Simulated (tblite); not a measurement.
**Geometry relaxation, with input and output: C4H4F2 (part 1 of 2)**

- system: C4H4F2
- method: GFN2-xTB, R-SCC (tblite 0.8.0)

The geometry comes from this level: PBE0-D4/def2-TZVP.

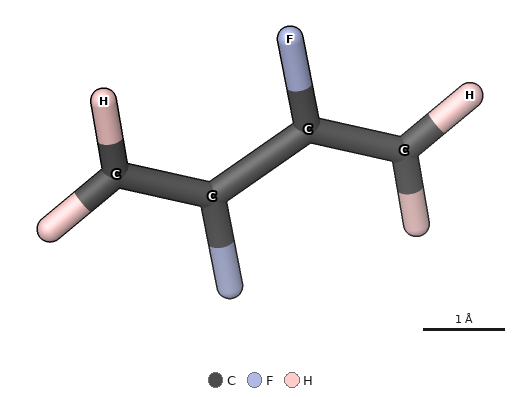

*The starting structure (stick view, seen at a tilt).*

Bond lengths as drawn: C–C 1.32 to 1.46 Å, C–F 1.34 Å and C–H 1.08 Å.

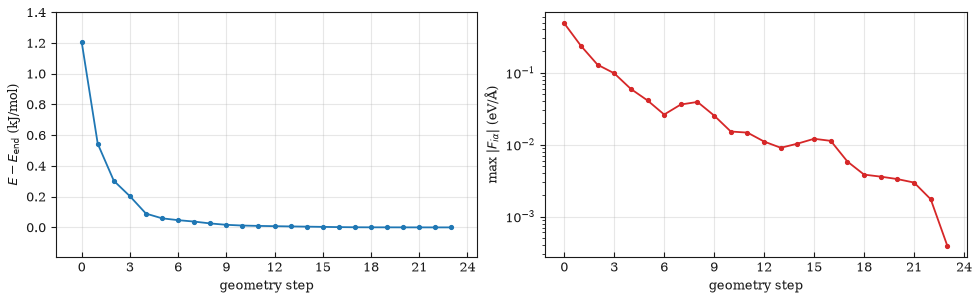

*Progress of the relaxation, step by step (steps are counted from 0).*

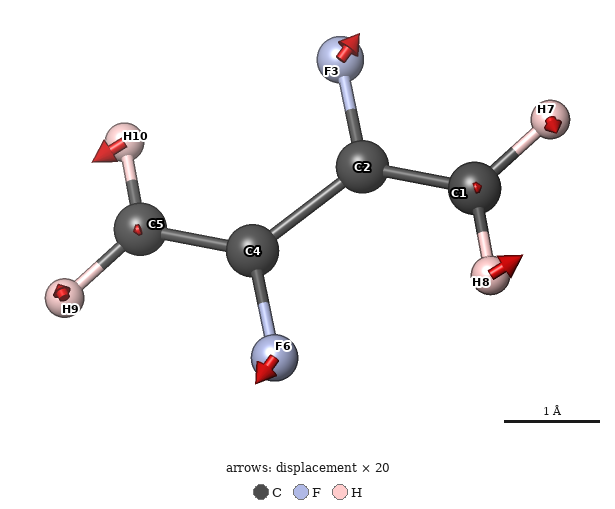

*The starting structure with the displacements as red arrows, magnified 20 times (ball-and-stick view, seen at a tilt). The two geometries are laid on each other by the best rigid fit.*

After 23 geometry steps the energy has fallen by 1.21 kJ/mol. The largest force component goes from 0.49 to 0.00039 eV/Å. The largest moves after the best rigid fit, 0.021 Å, are those of H8 and H10. By element the largest moves are H 0.021 Å, F 0.018 Å, C 0.004 Å. Among the contacts that change: C2–F3 1.338 → 1.351 Å, C1–H7 1.081 → 1.074 Å. (Atoms are counted from 1 in the order of the input.)

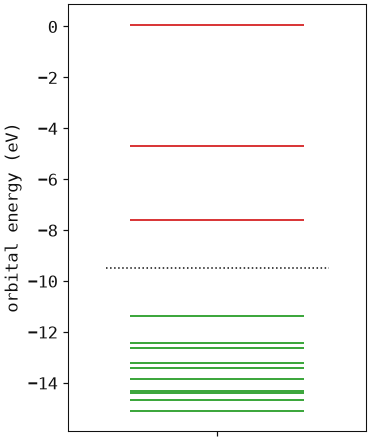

*Orbital energies near the frontier; the dotted line parts filled from empty levels, and levels within 0.02 eV of each other stand side by side.*

Highest filled −11.37 eV, lowest empty −7.60 eV, 3.77 eV apart.

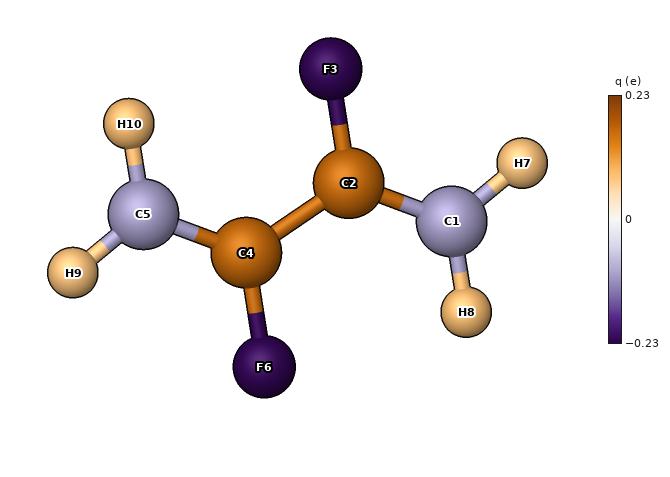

*Mulliken charges, as the colour of each atom (ball-and-stick view, seen at a tilt; atoms are numbered from 1 in the order of the input).*

By element: C −0.10 to +0.16, F −0.22 and H +0.08 e.

The input and output of the run follow.

**Input file (job.py)**
```python
import json
import numpy as np
from tblite.interface import Calculator
from tblite.interface import symbols_to_numbers
from scipy.optimize import minimize

symbols = list(map(str, np.loadtxt("molecule.xyz", skiprows=2, usecols=0, dtype=str, ndmin=1)))
numbers = np.array(symbols_to_numbers(symbols))
positions = np.loadtxt("molecule.xyz", skiprows=2, usecols=(1, 2, 3), ndmin=2) / 0.5291772

calc = Calculator("GFN2-xTB", numbers, positions, charge=0, uhf=0)
calc.set("verbosity", 0)
calc.set("accuracy", 0.01)
last, frames, energies, grads = [None], [], [], []

def fun(x):
    calc.update(x.reshape(-1, 3))
    last[0] = calc.singlepoint(last[0])
    return float(last[0].get('energy')), last[0].get('gradient').ravel()

def show(x):
    e, g = fun(x)
    frames.append(x.reshape(-1, 3).tolist())
    energies.append(e)
    grads.append(g.reshape(-1, 3).tolist())
    print(f"{len(energies) - 1:4d} {e:16.9f} {np.abs(g).max():12.3e} {np.linalg.norm(g):12.3e}")

print("step      energy/Eh       max grad     grad norm")
show(positions.ravel())
opt = minimize(fun, positions.ravel(), jac=True, method="BFGS", callback=show, options={"gtol": 3e-05, "maxiter": 500})
print("converged:", opt.success, "-", opt.message)
fun(opt.x)
wfn = last[0]
final = opt.x.reshape(-1, 3)
print("final geometry (angstrom)")
for s, p in zip(symbols, final * 0.529177210903):
    print(f"{s:<2} {p[0]:12.6f} {p[1]:12.6f} {p[2]:12.6f}")
print(f"E(total): {wfn.get('energy'):.8f} Eh")
eps = np.atleast_2d(wfn.get("orbital-energies")) * 27.211386
occ = np.atleast_2d(wfn.get("orbital-occupations"))
filled = occ.sum(axis=0) if eps.shape[0] == 1 else occ[0]
homo = np.nonzero(filled > 0.5)[0].max()
print(f"HOMO {eps[0, homo]:.4f} eV")
if homo + 1 < eps.shape[1]:
    print(f"LUMO {eps[0, homo + 1]:.4f} eV, gap {eps[0, homo + 1] - eps[0, homo]:.4f} eV")
mu = wfn.get("dipole") * 2.541746
print(f"|mu|: {np.linalg.norm(mu):.4f} D, components " + " ".join(f"{c:.4f}" for c in mu))
q = wfn.get("charges")
print("Charges:", " ".join(f"{s}{i + 1}={c:+.4f}" for i, (s, c) in enumerate(zip(symbols, q))))
out = {k: np.asarray(wfn.get(k)).tolist() for k in ("energy", "gradient", "charges", "dipole", "orbital-energies", "orbital-occupations")}
out.update(symbols=symbols, positions=(positions * 0.529177210903).tolist(), final=final.tolist(), frames=frames, step_energies=energies, grads=grads, success=bool(opt.success))
json.dump(out, open("results.json", "w"))
```

**File molecule.xyz**
```
10
start geometry
C     -0.063400    -1.782400     0.512500
C      0.396100    -0.569400     0.248600
F      1.688200    -0.270800     0.429100
C     -0.379600     0.559300    -0.247600
C      0.080000     1.772200    -0.511900
F     -1.671800     0.260800    -0.427600
H      0.599000    -2.554300     0.879100
H     -1.109000    -2.003200     0.359900
H     -0.582200     2.543900    -0.878900
H      1.125800     1.992700    -0.360100
```

Launched with:
```bash
python job.py
```

**The program's output**
```
step      energy/Eh       max grad     grad norm
   0    -20.008718643    9.485e-03    1.932e-02
   1    -20.008971232    4.618e-03    8.872e-03
   2    -20.009063012    2.517e-03    5.492e-03
   3    -20.009101216    1.913e-03    4.926e-03
   4    -20.009144334    1.158e-03    3.308e-03
   5    -20.009156068    8.016e-04    1.914e-03
   6    -20.009160617    5.102e-04    1.444e-03
   7    -20.009164156    7.039e-04    1.499e-03
   8    -20.009168730    7.637e-04    1.560e-03
   9    -20.009172145    4.938e-04    1.222e-03
  10    -20.009173945    2.961e-04    7.979e-04
  11    -20.009174837    2.861e-04    6.481e-04
  12    -20.009175530    2.147e-04    6.105e-04
  13    -20.009176124    1.760e-04    5.714e-04
  14    -20.009176673    2.006e-04    5.595e-04
  15    -20.009177268    2.346e-04    5.887e-04
  16    -20.009177864    2.195e-04    5.456e-04
  17    -20.009178236    1.131e-04    3.475e-04
  18    -20.009178362    7.456e-05    1.870e-04
  19    -20.009178410    6.975e-05    1.626e-04
  20    -20.009178462    6.453e-05    1.798e-04
  21    -20.009178520    5.777e-05    1.676e-04
  22    -20.009178552    3.385e-05    8.738e-05
  23    -20.009178558    7.597e-06    1.955e-05
converged: True - Optimization terminated successfully.
final geometry (angstrom)
C     -0.062602    -1.786463     0.513765
C      0.395797    -0.570822     0.248900
F      1.702005    -0.280475     0.434856
C     -0.379250     0.560675    -0.247970
C      0.079268     1.776158    -0.513359
F     -1.685557     0.270474    -0.433454
H      0.589996    -2.558197     0.878431
H     -1.100088    -2.020300     0.366999
H     -0.573316     2.547892    -0.878055
H      1.116846     2.009858    -0.367012
E(total): -20.00917856 Eh
HOMO -11.3750 eV
LUMO -7.6046 eV, gap 3.7703 eV
|mu|: 0.0010 D, components 0.0002 -0.0003 -0.0009
Charges: C1=-0.1019 C2=+0.1630 F3=-0.2203 C4=+0.1630 C5=-0.1019 F6=-0.2203 H7=+0.0770 H8=+0.0822 H9=+0.0770 H10=+0.0822
```

**Trajectory as extended XYZ (Å, eV, eV/Å), 21 of the 24 frames kept, from step=0 to step=23**
```
10
Properties=species:S:1:pos:R:3:forces:R:3 step=0 energy=-544.46497
C    -0.0634   -1.7824    0.5125   -0.0730  -0.2617   0.0610
C     0.3961   -0.5694    0.2486   -0.2199   0.0383  -0.0573
F     1.6882   -0.2708    0.4291    0.4878   0.0310   0.0926
C    -0.3796    0.5593   -0.2476    0.2202  -0.0374   0.0576
C     0.0800    1.7722   -0.5119    0.0760   0.2568  -0.0621
F    -1.6718    0.2608   -0.4276   -0.4874  -0.0306  -0.0926
H     0.5990   -2.5543    0.8791   -0.2055   0.1209  -0.0782
H    -1.1090   -2.0032    0.3599    0.2209  -0.0445   0.0600
H    -0.5822    2.5439   -0.8789    0.2028  -0.1176   0.0779
H     1.1258    1.9927   -0.3601   -0.2217   0.0447  -0.0589
10
Properties=species:S:1:pos:R:3:forces:R:3 step=1 energy=-544.47185
C    -0.0641   -1.7851    0.5131    0.0055   0.0050  -0.0015
C     0.3938   -0.5690    0.2480   -0.0030  -0.0860   0.0248
F     1.6932   -0.2705    0.4300    0.2375  -0.0242   0.0568
C    -0.3773    0.5589   -0.2470    0.0027   0.0845  -0.0239
C     0.0808    1.7748   -0.5125   -0.0044  -0.0053  -0.0008
F    -1.6768    0.2605   -0.4285   -0.2372   0.0246  -0.0569
H     0.5969   -2.5531    0.8783   -0.1227   0.0294  -0.0339
H    -1.1067   -2.0037    0.3605    0.1091  -0.0720   0.0447
H    -0.5801    2.5427   -0.8781    0.1217  -0.0282   0.0344
H     1.1235    1.9932   -0.3607   -0.1091   0.0722  -0.0437
10
Properties=species:S:1:pos:R:3:forces:R:3 step=2 energy=-544.47434
C    -0.0642   -1.7856    0.5132    0.0191   0.0414  -0.0092
C     0.3933   -0.5703    0.2483    0.1294   0.0337   0.0169
F     1.6980   -0.2708    0.4311    0.0474  -0.0629   0.0287
C    -0.3768    0.5602   -0.2473   -0.1289  -0.0336  -0.0165
C     0.0809    1.7753   -0.5127   -0.0198  -0.0421   0.0073
F    -1.6816    0.2608   -0.4296   -0.0474   0.0632  -0.0288
H     0.5945   -2.5523    0.8776   -0.0614  -0.0303  -0.0035
H    -1.1045   -2.0049    0.3614    0.0327  -0.0767   0.0301
H    -0.5777    2.5420   -0.8774    0.0613   0.0305   0.0043
H     1.1213    1.9944   -0.3615   -0.0323   0.0769  -0.0293
10
Properties=species:S:1:pos:R:3:forces:R:3 step=3 energy=-544.47538
C    -0.0641   -1.7854    0.5132    0.0407   0.0794  -0.0157
C     0.3947   -0.5702    0.2485    0.0984   0.0324   0.0108
F     1.7005   -0.2717    0.4320   -0.0067  -0.0609   0.0169
C    -0.3782    0.5600   -0.2475   -0.0982  -0.0326  -0.0106
C     0.0807    1.7752   -0.5127   -0.0409  -0.0791   0.0142
F    -1.6841    0.2617   -0.4304    0.0067   0.0611  -0.0169
H     0.5928   -2.5524    0.8773   -0.0295  -0.0549   0.0103
H    -1.1032   -2.0063    0.3621    0.0006  -0.0682   0.0209
H    -0.5760    2.5421   -0.8770    0.0296   0.0546  -0.0096
H     1.1200    1.9958   -0.3622   -0.0008   0.0683  -0.0202
10
Properties=species:S:1:pos:R:3:forces:R:3 step=5 energy=-544.47687
C    -0.0625   -1.7832    0.5128    0.0185   0.0064   0.0018
C     0.3985   -0.5688    0.2489   -0.0206   0.0096  -0.0072
F     1.7045   -0.2749    0.4337   -0.0340  -0.0190  -0.0013
C    -0.3820    0.5586   -0.2479    0.0205  -0.0094   0.0068
C     0.0791    1.7729   -0.5124   -0.0182  -0.0062  -0.0020
F    -1.6881    0.2649   -0.4322    0.0342   0.0190   0.0014
H     0.5892   -2.5544    0.8771    0.0036  -0.0412   0.0129
H    -1.1010   -2.0106    0.3638    0.0041  -0.0211   0.0074
H    -0.5725    2.5441   -0.8769   -0.0035   0.0409  -0.0126
H     1.1178    2.0001   -0.3639   -0.0045   0.0211  -0.0072
10
Properties=species:S:1:pos:R:3:forces:R:3 step=6 energy=-544.47700
C    -0.0620   -1.7829    0.5128    0.0041  -0.0225   0.0075
C     0.3986   -0.5684    0.2488   -0.0262  -0.0111  -0.0022
F     1.7042   -0.2755    0.4339   -0.0163  -0.0077  -0.0010
C    -0.3821    0.5583   -0.2478    0.0262   0.0112   0.0019
C     0.0787    1.7725   -0.5124   -0.0039   0.0225  -0.0075
F    -1.6878    0.2655   -0.4324    0.0164   0.0077   0.0010
H     0.5889   -2.5553    0.8773   -0.0008  -0.0235   0.0068
H    -1.1007   -2.0114    0.3641    0.0140  -0.0137   0.0072
H    -0.5722    2.5449   -0.8771    0.0007   0.0234  -0.0066
H     1.1175    2.0009   -0.3642   -0.0141   0.0138  -0.0070
10
Properties=species:S:1:pos:R:3:forces:R:3 step=7 energy=-544.47709
C    -0.0617   -1.7830    0.5129   -0.0055  -0.0362   0.0096
C     0.3983   -0.5684    0.2487   -0.0195  -0.0251   0.0033
F     1.7038   -0.2760    0.4339   -0.0021  -0.0008  -0.0001
C    -0.3818    0.5582   -0.2477    0.0196   0.0250  -0.0036
C     0.0784    1.7727   -0.5125    0.0055   0.0361  -0.0096
F    -1.6873    0.2661   -0.4324    0.0020   0.0008   0.0001
H     0.5888   -2.5562    0.8776   -0.0028  -0.0101   0.0024
H    -1.1004   -2.0120    0.3644    0.0152  -0.0112   0.0067
H    -0.5721    2.5459   -0.8773    0.0027   0.0102  -0.0023
H     1.1172    2.0016   -0.3645   -0.0151   0.0112  -0.0065
```

The tblite run behind this (10 atoms in its input) needed 1.3 s on one thread of Intel Xeon at 2.7 GHz. The host was shared, so the time is rough.
